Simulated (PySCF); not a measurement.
**SiH4S (Si(SH)H3): PBE/STO-6G**

What is the vertical ionisation energy of SiH4S (Si(SH)H3) at PBE/STO-6G? The job is set up through a Python script.

The calculation is run with PySCF 2.14.0.

## (1) Starting point

SiH4S: 6 atoms, total charge 0, spin state singlet. SMILES: `[H][Si]([H])([H])S`. The coordinates come from a GFN2-xTB relaxation.

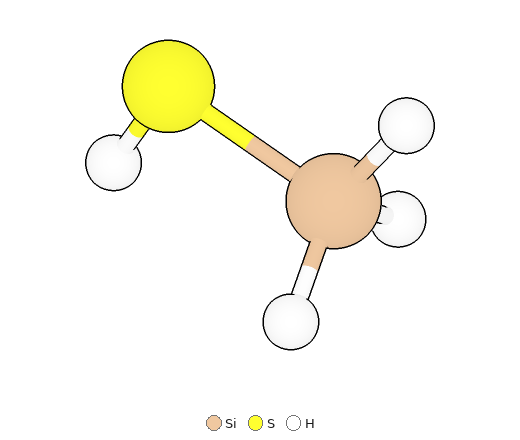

The structure, seen from a chosen angle (silicon light orange, sulfur yellow, hydrogen white).

## (2) A single-point energy at PBE/STO-6G

Input file input.py:

```python
from pyscf import gto, dft

mol = gto.M(
    atom='''
Si       0.201210      -0.014540      -0.544580
S        0.253720       0.019820       1.601470
H       -1.056810       0.059910       1.795240
H        1.606010      -0.020690      -0.909950
H       -0.503230       1.180600      -0.990160
H       -0.500900      -1.225100      -0.952020
''',
    spin=0,
    basis='sto-6g',
    verbose=3,
    max_memory=1860,
    charge=0,
)

ks = dft.RKS(mol)
ks.xc = 'pbe'
ks.conv_tol = 1e-10
ks.grids.level = 5
ks.kernel()
if not ks.converged:
    ks = ks.newton().run(ks.mo_coeff, ks.mo_occ)

etot = ks.e_tot
print('E(%s) = %.9f' % ('PBE', etot))
```

On the command line:

```sh
$ OMP_NUM_THREADS=1 python input.py
```

The program printed:

```text
converged SCF energy = -687.286961026216
E(PBE) = -687.286961026
```

It took 3.9 s on 1 thread of Arm Neoverse V1, shared host; peak memory 0.21 GiB.

## (3) The doublet cation

Input file job.py:

```python
from pyscf import gto, dft

molecule = gto.M(
    atom='''
Si     0.380232    -0.027477    -1.029107
S      0.479461     0.037454     3.026340
H     -1.997081     0.113213     3.392512
H      3.034919    -0.039098    -1.719556
H     -0.950967     2.231011    -1.871131
H     -0.946564    -2.315103    -1.799057
''',
    spin=1,
    unit='bohr',
    max_memory=1860,
    charge=1,
    verbose=3,
    basis='sto-6g',
)

myscf = dft.UKS(molecule)
myscf.xc = 'pbe'
myscf.conv_tol = 1e-10
myscf.grids.level = 5
myscf.kernel()
if not myscf.converged:
    myscf = myscf.newton().run(myscf.mo_coeff, myscf.mo_occ)

e_final = myscf.e_tot
print('Final energy', e_final)
```

On the command line:

```sh
$ OMP_NUM_THREADS=1 python job.py
```

The program printed:

```text
converged SCF energy = -687.036732199535  <S^2> = 0.75147886  2S+1 = 2.0014783
Final energy -687.0367321995345
```

Run time: 6.6 s. Hardware: 1 thread of Arm Neoverse V1, shared host; peak memory 0.21 GiB.

## (4) Outcome

Level: PBE/STO-6G.

```
                                          quantity          value
                       singlet SiH4S: total energy  -687.28696 Eh
                      singlet SiH4S: dipole moment         1.24 D
                        singlet SiH4S: HOMO energy       -1.93 eV
                        singlet SiH4S: LUMO energy        5.11 eV
                      singlet SiH4S: HOMO–LUMO gap        7.04 eV
                      doublet cation: total energy  -687.03673 Eh
doublet cation: HOMO energy (highest over α and β)      -13.07 eV
 doublet cation: LUMO energy (lowest over α and β)      -11.38 eV
                              doublet cation: ⟨S²⟩          0.751
vertical ionisation energy (to the doublet cation)       6.809 eV
```

In words: The vertical ionisation energy comes to 6.81 eV (157 kcal/mol). −ε(HOMO) before ionisation, 1.93 eV, is 4.88 eV below this ionisation energy. In a minimal basis such a difference can be off by several eV, whatever the method.
